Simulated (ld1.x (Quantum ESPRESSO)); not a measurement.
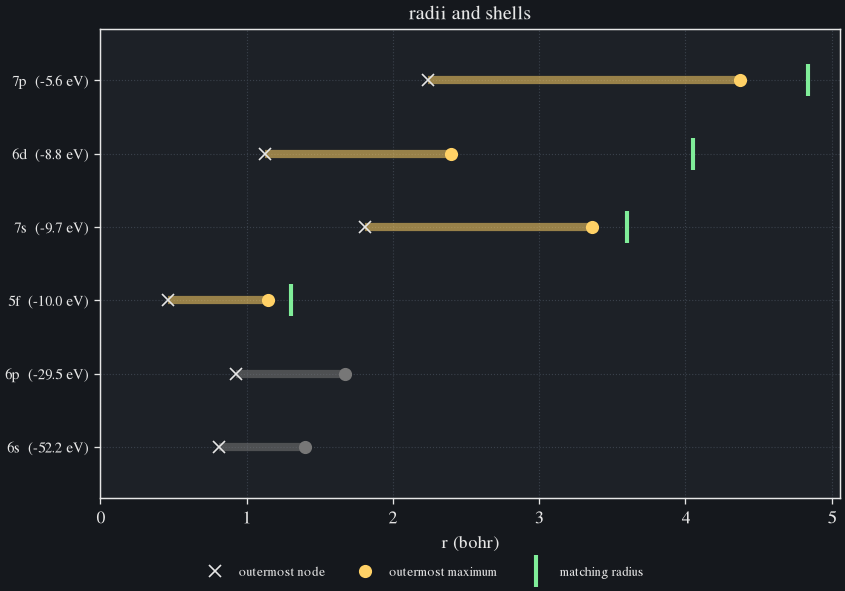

Figure 1. Outer shells of the all-electron reference atom: each bar runs from the outermost node (or the nucleus) to the outermost maximum of u(r); the tick is the radius chosen for the pseudo-wave. Shells without a tick have no pseudo-wave of their own. Levels, nodes and maxima are from ld1.x, scalar-relativistic.

- Radii against the shells: 5f: 1.30 bohr, outside the maximum; 7s: 3.60 bohr, outside the maximum; 6d: 4.05 bohr, outside the maximum; 7p: 4.84 bohr, outside the maximum.

Pseudopotential generation for Th (part 1 of 2)

System: thorium (Th, Z = 90), core [Rn], reference valence 5f0 6d2 7s1 7p0 (an ion of charge +1), valence charge 4.
Method: TM potential, LDA (PZ), scalar-relativistic, made with ld1.x (Quantum ESPRESSO) 7.5.

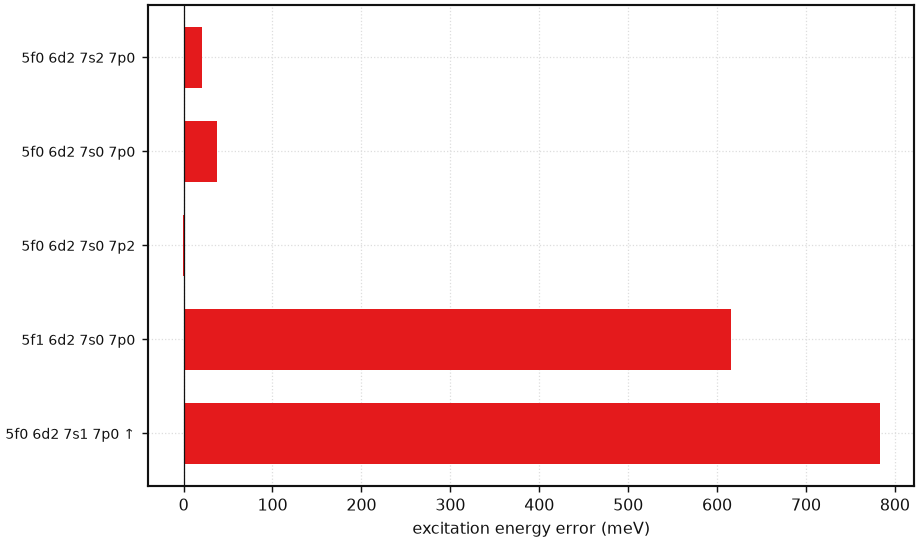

Figure 2. Errors, all-electron minus pseudo, of the energies of valence configurations relative to the unpolarised reference 5f0 6d2 7s1 7p0. An arrow marks spin-polarised runs filled by Hund’s rule. Not all tests gave a result: 4 of 9 tests not solved.

- Worst configuration: 5f0 6d2 7s1 7p0 ↑ (charge +1): the error is +783 meV on an all-electron energy of -0.90 eV relative to the reference, or 87 %.
- Errors in meV: 5f0 6d2 7s2 7p0: +21; 5f0 6d2 7s0 7p0: +38; 5f0 6d2 7s0 7p2: -1.0; 5f1 6d2 7s0 7p0: +615; 5f0 6d2 7s1 7p0 ↑: +783. The potential isn't sound: its ghost test gives ghost states below the valence levels: s at -415.1 eV, p at -265.3 eV, s at -108.3 eV, d at -43.9 eV, p at -35.4 eV.

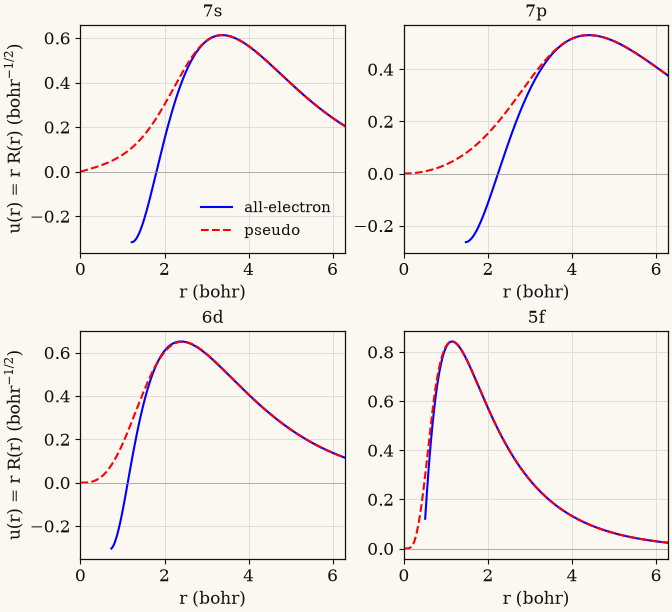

Figure 3. All-electron valence functions (solid) with their pseudo partners (dashed). The innermost oscillations of some all-electron curves aren't drawn. Reference configuration 5f0 6d2 7s1 7p0.

- Matching radii: 7s at 3.60 bohr; 7p at 4.84 bohr; 6d at 4.05 bohr; 5f at 1.30 bohr. The curves merge smoothly, so the plot gives these only roughly.
- Nodes of the pseudo-waves: 7s has no node; 7p has no node; 6d has no node; 5f has no node.

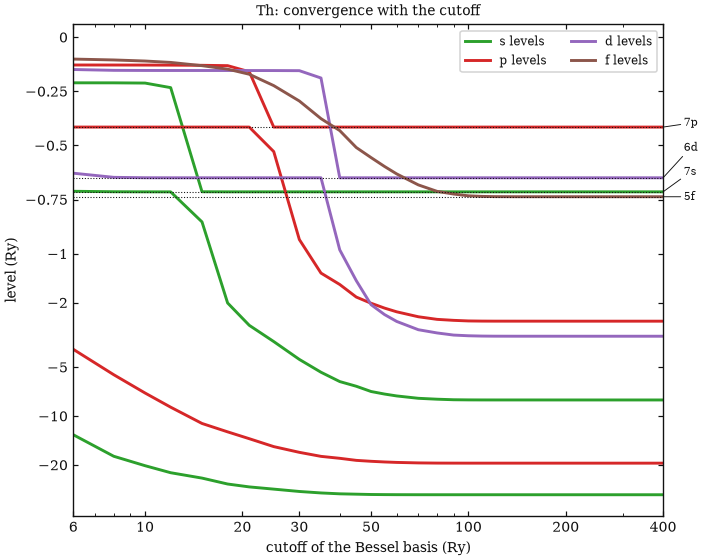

Figure 4. The pseudo-atom Hamiltonian at the reference potential is diagonalised in spherical Bessel functions (20 bohr box) up to the cutoff. Curves: the lowest levels of each channel that holds a bound state. Dotted lines: the all-electron valence levels.

- Ghost states: below the valence levels: s at -415.1 eV, p at -265.3 eV, s at -108.3 eV, d at -43.9 eV, p at -35.4 eV. A ghost is a state of the pseudo-atom that lies below a valence level of its channel, or is bound in a channel without one, and matches no all-electron valence level; bound levels above the valence ones can be real empty states. In Ry: s -30.51, p -19.50, s -7.96, d -3.22, p -2.60.
- All-electron valence levels: 7s: -0.71 Ry; 7p: -0.42 Ry; 6d: -0.65 Ry; 5f: -0.74 Ry.
- Onset of the ghost: the lowest s curve lies clearly below the lowest valence level of its channel already at the lowest cutoff, 6 Ry, and ends at -30.51 Ry.

These pictures come from the run below.

**Input**
```
 &input
   title='Th', zed=90., rel=1, dft='PZ', iswitch=3,
   config='[Rn] 5f0 6d2 7s1 7p0',
   nld=4, rlderiv=5.25, eminld=-3.0, emaxld=5.0, deld=0.02
 /
 &inputp
   pseudotype=2, tm=.true., lloc=3,
   nlcc=.false.,
   file_pseudopw='Th.UPF', file_wfcaegen='ae.wfc', file_wfcncgen='nc.wfc', file_beta='beta', file_chi='chi'
 /
4
7S  1  0   1.00   0.00  3.60  3.60  0.0
7P  2  1   0.00   0.00  4.84  4.84  0.0
6D  3  2   2.00   0.00  4.05  4.05  0.0
5F  4  3   0.00   0.00  1.30  1.30  0.0
 &test
   configts(1)='5f0 6d2 7s1 7p0'
 /
```

**Input of the test run**
```
 &input
   title='Th', zed=90., rel=1, dft='PZ', iswitch=2,
   config='[Rn] 5f0 6d2 7s1 7p0'
 /
 &test
   file_pseudo='Th.UPF', nconf=10,
   configts(1)='5f0 6d2 7s1 7p0',
   configts(2)='5f0 6d2 7s2 7p0',
   configts(3)='5f0 6d2 7s0 7p0',
   configts(4)='5f0 6d1 7s0 7p0',
   configts(5)='5f0 6d1 7s2 7p1',
   configts(6)='5f0 6d2 7s0 7p2',
   configts(7)='5f1 6d2 7s0 7p0',
   configts(8)='5f1 6d1 7s2 7p0',
   configts(9)='5f0 6d2 7s1 7p0', lsdts(9)=1,
   configts(10)='5f0 6d2 7s2 7p0', lsdts(10)=1
 /
```

Run as:
```bash
ld1.x < Th.in > Th.out
```

**The program's output**
```
     Program LD1 v.7.5
     --------------------------- All-electron run ----------------------------

     Th
     scalar relativistic calculation

     atomic number is 90.00
     dft =PZ   lsd =0 sic =0 latt =0  beta=0.20 tr2=1.0E-14
     Exchange-correlation= PZ
                           (   1   1   0   0   0   0   0)
     mesh =1289 r(mesh) =  99.50325 a.u. xmin = -7.00 dx = 0.01250
     1 Ry =  13.60569312 eV, c = 137.03599908

     n l     nl                  e(Ry)          e(Ha)          e(eV)
     1 0     1S 1( 2.00)     -8083.9350     -4041.9675   -109987.5383
     2 0     2S 1( 2.00)     -1499.4899      -749.7450    -20401.6000
     2 1     2P 1( 6.00)     -1254.7869      -627.3934    -17072.2455
     3 0     3S 1( 2.00)      -376.1332      -188.0666     -5117.5528
     3 1     3P 1( 6.00)      -307.8554      -153.9277     -4188.5862
     4 0     4S 1( 2.00)       -94.8433       -47.4216     -1290.4086
     4 1     4P 1( 6.00)       -72.5266       -36.2633      -986.7745
     3 2     3D 1(10.00)      -246.6878      -123.3439     -3356.3582
     5 0     5S 1( 2.00)       -21.2754       -10.6377      -289.4668
     5 1     5P 1( 6.00)       -14.4534        -7.2267      -196.6491
     4 2     4D 1(10.00)       -49.4300       -24.7150      -672.5294
     6 0     6S 1( 2.00)        -3.8393        -1.9196       -52.2360
     5 2     5D 1(10.00)        -7.1341        -3.5671       -97.0647
     4 3     4F 1(14.00)       -24.6840       -12.3420      -335.8424
     6 1     6P 1( 6.00)        -2.1696        -1.0848       -29.5188
     5 3     5F 1( 0.00)        -0.7369        -0.3685       -10.0261
     6 2     6D 1( 2.00)        -0.6493        -0.3247        -8.8346
     7 0     7S 1( 1.00)        -0.7142        -0.3571        -9.7170
     7 1     7P 1( 0.00)        -0.4151        -0.2076        -5.6483

     final scf error:  6.1E-15 reached in  42 iterations

     Etot =  -52868.009188 Ry,  -26434.004594 Ha, -719305.909037 eV

     Ekin =   61681.011757 Ry,   30840.505878 Ha,  839212.917478 eV
     Encl = -133375.758614 Ry,  -66687.879307 Ha,-1814669.641754 eV
     Eh   =   19706.811457 Ry,    9853.405728 Ha,  268124.829114 eV
     Exc  =    -880.073787 Ry,    -440.036894 Ha,  -11974.013875 eV

     normalization and overlap integrals

     s(1S/1S) =  1.000000  <r> =   0.0141  <r2> =    0.0003  r(max) =   0.0084
     s(2S/2S) =  1.000000  <r> =   0.0592  <r2> =    0.0042  r(max) =   0.0498
     s(2P/2P) =  1.000000  <r> =   0.0549  <r2> =    0.0037  r(max) =   0.0423
     s(3S/3S) =  1.000000  <r> =   0.1528  <r2> =    0.0267  r(max) =   0.1405
     s(3P/3P) =  1.000000  <r> =   0.1566  <r2> =    0.0285  r(max) =   0.1441
     s(4S/4S) =  1.000000  <r> =   0.3318  <r2> =    0.1242  r(max) =   0.3167
     s(4P/4P) =  1.000000  <r> =   0.3567  <r2> =    0.1445  r(max) =   0.3371
     s(3D/3D) =  1.000000  <r> =   0.1422  <r2> =    0.0236  r(max) =   0.1165
     s(5S/5S) =  1.000000  <r> =   0.6967  <r2> =    0.5425  r(max) =   0.6621
     s(5P/5P) =  1.000000  <r> =   0.7847  <r2> =    0.6911  r(max) =   0.7318
     s(4D/4D) =  1.000000  <r> =   0.3709  <r2> =    0.1583  r(max) =   0.3371
     s(6S/6S) =  1.000000  <r> =   1.5306  <r2> =    2.6146  r(max) =   1.4017
     s(5D/5D) =  1.000000  <r> =   0.9290  <r2> =    0.9802  r(max) =   0.8396
     s(4F/4F) =  1.000000  <r> =   0.3703  <r2> =    0.1610  r(max) =   0.2975
     s(6P/6P) =  1.000000  <r> =   1.8711  <r2> =    3.9326  r(max) =   1.6698
     s(5F/5F) =  1.000000  <r> =   1.5736  <r2> =    3.0623  r(max) =   1.1476
     s(6D/6D) =  1.000000  <r> =   2.9237  <r2> =    9.8534  r(max) =   2.3993
     s(7S/7S) =  1.000000  <r> =   3.7616  <r2> =   15.7897  r(max) =   3.3625
     s(7P/7P) =  1.000000  <r> =   4.9163  <r2> =   27.0067  r(max) =   4.3719

     ------------------------ End of All-electron run ------------------------

     --------------------- Generating NC pseudopotential ---------------------

      Generating local pot.: lloc=3, matching radius rcloc =   1.3000

      Wfc   7S  rcut= 3.579  Using Troullier-Martins method

      Wfc   7P  rcut= 4.832  Using Troullier-Martins method

      Wfc   6D  rcut= 4.056  Using Troullier-Martins method

     ------------------- End of pseudopotential generation -------------------

     --------------------------- All-electron run ----------------------------

     Th
     scalar relativistic calculation

     atomic number is 90.00
     dft =PZ   lsd =0 sic =0 latt =0  beta=0.20 tr2=1.0E-14
     Exchange-correlation= PZ
                           (   1   1   0   0   0   0   0)
     mesh =1289 r(mesh) =  99.50325 a.u. xmin = -7.00 dx = 0.01250
     1 Ry =  13.60569312 eV, c = 137.03599908

     n l     nl                  e(Ry)          e(Ha)          e(eV)
     1 0     1S 1( 2.00)     -8083.9350     -4041.9675   -109987.5383
     2 0     2S 1( 2.00)     -1499.4899      -749.7450    -20401.6000
     2 1     2P 1( 6.00)     -1254.7869      -627.3934    -17072.2455
     3 0     3S 1( 2.00)      -376.1332      -188.0666     -5117.5528
     3 1     3P 1( 6.00)      -307.8554      -153.9277     -4188.5862
     4 0     4S 1( 2.00)       -94.8433       -47.4216     -1290.4086
     4 1     4P 1( 6.00)       -72.5266       -36.2633      -986.7745
     3 2     3D 1(10.00)      -246.6878      -123.3439     -3356.3582
     5 0     5S 1( 2.00)       -21.2754       -10.6377      -289.4668
     5 1     5P 1( 6.00)       -14.4534        -7.2267      -196.6491
     4 2     4D 1(10.00)       -49.4300       -24.7150      -672.5294
     6 0     6S 1( 2.00)        -3.8393        -1.9196       -52.2360
     5 2     5D 1(10.00)        -7.1341        -3.5671       -97.0647
     4 3     4F 1(14.00)       -24.6840       -12.3420      -335.8424
     6 1     6P 1( 6.00)        -2.1696        -1.0848       -29.5188
     5 3     5F 1( 0.00)        -0.7369        -0.3685       -10.0261
     6 2     6D 1( 2.00)        -0.6493        -0.3247        -8.8346
     7 0     7S 1( 1.00)        -0.7142        -0.3571        -9.7170
     7 1     7P 1( 0.00)        -0.4151        -0.2076        -5.6483

     final scf error:  6.1E-15 reached in  42 iterations

     Etot =  -52868.009188 Ry,  -26434.004594 Ha, -719305.909037 eV

     Ekin =   61681.011757 Ry,   30840.505878 Ha,  839212.917478 eV
     Encl = -133375.758614 Ry,  -66687.879307 Ha,-1814669.641754 eV
     Eh   =   19706.811457 Ry,    9853.405728 Ha,  268124.829114 eV
     Exc  =    -880.073787 Ry,    -440.036894 Ha,  -11974.013875 eV

     normalization and overlap integrals

     s(1S/1S) =  1.000000  <r> =   0.0141  <r2> =    0.0003  r(max) =   0.0084
     s(2S/2S) =  1.000000  <r> =   0.0592  <r2> =    0.0042  r(max) =   0.0498
     s(2P/2P) =  1.000000  <r> =   0.0549  <r2> =    0.0037  r(max) =   0.0423
     s(3S/3S) =  1.000000  <r> =   0.1528  <r2> =    0.0267  r(max) =   0.1405
     s(3P/3P) =  1.000000  <r> =   0.1566  <r2> =    0.0285  r(max) =   0.1441
     s(4S/4S) =  1.000000  <r> =   0.3318  <r2> =    0.1242  r(max) =   0.3167
     s(4P/4P) =  1.000000  <r> =   0.3567  <r2> =    0.1445  r(max) =   0.3371
     s(3D/3D) =  1.000000  <r> =   0.1422  <r2> =    0.0236  r(max) =   0.1165
     s(5S/5S) =  1.000000  <r> =   0.6967  <r2> =    0.5425  r(max) =   0.6621
     s(5P/5P) =  1.000000  <r> =   0.7847  <r2> =    0.6911  r(max) =   0.7318
     s(4D/4D) =  1.000000  <r> =   0.3709  <r2> =    0.1583  r(max) =   0.3371
     s(6S/6S) =  1.000000  <r> =   1.5306  <r2> =    2.6146  r(max) =   1.4017
     s(5D/5D) =  1.000000  <r> =   0.9290  <r2> =    0.9802  r(max) =   0.8396
     s(4F/4F) =  1.000000  <r> =   0.3703  <r2> =    0.1610  r(max) =   0.2975
     s(6P/6P) =  1.000000  <r> =   1.8711  <r2> =    3.9326  r(max) =   1.6698
     s(5F/5F) =  1.000000  <r> =   1.5736  <r2> =    3.0623  r(max) =   1.1476
     s(6D/6D) =  1.000000  <r> =   2.9237  <r2> =    9.8534  r(max) =   2.3993
     s(7S/7S) =  1.000000  <r> =   3.7616  <r2> =   15.7897  r(max) =   3.3625
     s(7P/7P) =  1.000000  <r> =   4.9163  <r2> =   27.0067  r(max) =   4.3719

     ------------------------ End of All-electron run ------------------------

     Computing logarithmic derivative in   5.24073
     Computing logarithmic derivative in   5.24073
     Computing the partial wave expansion
     R is outside the sphere for l=    0 j= 0.00
     R is outside the sphere for l=    1 j= 0.00
     R is outside the sphere for l=    2 j= 0.00
       no projector for channel:   3

     ---------------------- Testing the pseudopotential ----------------------

     Th
     scalar relativistic calculation

     atomic number is 90.00   valence charge is  4.00
     dft =PZ   lsd =0 sic =0 latt =0  beta=0.20 tr2=1.0E-14
     mesh =1289 r(mesh) =  99.50325 xmin = -7.00 dx = 0.01250

     n l     nl             e AE (Ry)        e PS (Ry)    De AE-PS (Ry)
     4 3     5F   1( 0.00)       -0.73691       -0.73680       -0.00011
     3 2     6D   1( 2.00)       -0.64933       -0.64933        0.00000
     1 0     7S   1( 1.00)       -0.71419       -0.71419        0.00000
     2 1     7P   1( 0.00)       -0.41514       -0.41514        0.00000

     eps = 4.5E-17  iter =  4

     Etot =  -52868.009188 Ry,  -26434.004594 Ha, -719305.909037 eV
     Etotps =    -4.215858 Ry,      -2.107929 Ha,     -57.359674 eV

     Ekin =       2.988245 Ry,       1.494123 Ha,      40.657148 eV
     Encl =     -10.081410 Ry,      -5.040705 Ha,    -137.164565 eV
     Ehrt =       2.518633 Ry,       1.259316 Ha,      34.267741 eV
     Ecxc =      -1.049380 Ry,      -0.524690 Ha,     -14.277547 eV
     Epseu=       1.408054 Ry,       0.704027 Ha,      19.157548 eV

     ---------------------- End of pseudopotential test ----------------------
```

**Output of the test run (extracts)**
```
     ---------------------- Testing the pseudopotential ----------------------

     Th
     scalar relativistic calculation

     atomic number is 90.00   valence charge is  4.00
     dft =PZ   lsd =0 sic =0 latt =0  beta=0.20 tr2=1.0E-14
     mesh =1289 r(mesh) =  99.50325 xmin = -7.00 dx = 0.01250

     n l     nl             e AE (Ry)        e PS (Ry)    De AE-PS (Ry)
     4 3     5F   1( 0.00)       -0.73691       -0.73680       -0.00011
     3 2     6D   1( 2.00)       -0.64933       -0.64933        0.00000
     1 0     7S   1( 1.00)       -0.71419       -0.71419        0.00000
     2 1     7P   1( 0.00)       -0.41514       -0.41514        0.00000

     eps = 4.8E-16  iter =  4

     Etot =  -52868.009188 Ry,  -26434.004594 Ha, -719305.909038 eV
     Etotps =    -4.215858 Ry,      -2.107929 Ha,     -57.359674 eV

     Ekin =       2.988245 Ry,       1.494123 Ha,      40.657149 eV
     Encl =     -10.081410 Ry,      -5.040705 Ha,    -137.164567 eV
     Ehrt =       2.518633 Ry,       1.259316 Ha,      34.267741 eV
     Ecxc =      -1.049380 Ry,      -0.524690 Ha,     -14.277547 eV
     Epseu=       1.408054 Ry,       0.704027 Ha,      19.157549 eV

     ---------------------- End of pseudopotential test ----------------------

     ---------------------- Testing the pseudopotential ----------------------

     Th
     scalar relativistic calculation

     atomic number is 90.00   valence charge is  4.00
     dft =PZ   lsd =0 sic =0 latt =0  beta=0.20 tr2=1.0E-14
     mesh =1289 r(mesh) =  99.50325 xmin = -7.00 dx = 0.01250

     n l     nl             e AE (Ry)        e PS (Ry)    De AE-PS (Ry)
     4 3     5F   1( 0.00)       -0.29307       -0.29272       -0.00035
     3 2     6D   1( 2.00)       -0.23603       -0.23722        0.00118
     1 0     7S   1( 2.00)       -0.33612       -0.33832        0.00220
     2 1     7P   1( 0.00)       -0.09826       -0.09826        0.00000

     eps = 1.6E-15  iter = 13

     Etot =  -52868.530616 Ry,  -26434.265308 Ha, -719313.003428 eV
     Etotps =    -4.738831 Ry,      -2.369415 Ha,     -64.475078 eV
     dEtot_ae =      -0.521428 Ry
     dEtot_ps =      -0.522973 Ry,   Delta E=       0.001544 Ry

     Ekin =       2.874645 Ry,       1.437322 Ha,      39.111537 eV
     Encl =     -11.791810 Ry,      -5.895905 Ha,    -160.435749 eV
     Ehrt =       4.000449 Ry,       2.000224 Ha,      54.428877 eV
     Ecxc =      -1.372384 Ry,      -0.686192 Ha,     -18.672237 eV
     Epseu=       1.550270 Ry,       0.775135 Ha,      21.092494 eV

     ---------------------- End of pseudopotential test ----------------------

     ---------------------- Testing the pseudopotential ----------------------

     Th
     scalar relativistic calculation

     atomic number is 90.00   valence charge is  4.00
     dft =PZ   lsd =0 sic =0 latt =0  beta=0.20 tr2=1.0E-14
     mesh =1289 r(mesh) =  99.50325 xmin = -7.00 dx = 0.01250

     n l     nl             e AE (Ry)        e PS (Ry)    De AE-PS (Ry)
     4 3     5F   1( 0.00)       -1.24217       -1.24147       -0.00070
     3 2     6D   1( 2.00)       -1.11047       -1.10507       -0.00540  !
     1 0     7S   1( 0.00)       -1.12429       -1.11685       -0.00744  !
     2 1     7P   1( 0.00)       -0.76441       -0.75881       -0.00560  !

     eps = 4.0E-15  iter =  7

     Etot =  -52867.091889 Ry,  -26433.545945 Ha, -719293.428548 eV
     Etotps =    -3.301330 Ry,      -1.650665 Ha,     -44.916879 eV
     dEtot_ae =       0.917299 Ry
     dEtot_ps =       0.914529 Ry,   Delta E=       0.002770 Ry

     Ekin =       3.050620 Ry,       1.525310 Ha,      41.505794 eV
     Encl =      -8.043058 Ry,      -4.021529 Ha,    -109.431384 eV
     Ehrt =       1.307643 Ry,       0.653821 Ha,      17.791389 eV
     Ecxc =      -0.719405 Ry,      -0.359702 Ha,      -9.788001 eV
     Epseu=       1.102871 Ry,       0.551435 Ha,      15.005324 eV

     ---------------------- End of pseudopotential test ----------------------
```

(Continued in part 2.) Outcome of the run: generated, with a ghost state.

The run behind this took 3.1 s of wall time on one thread (processor not recorded).
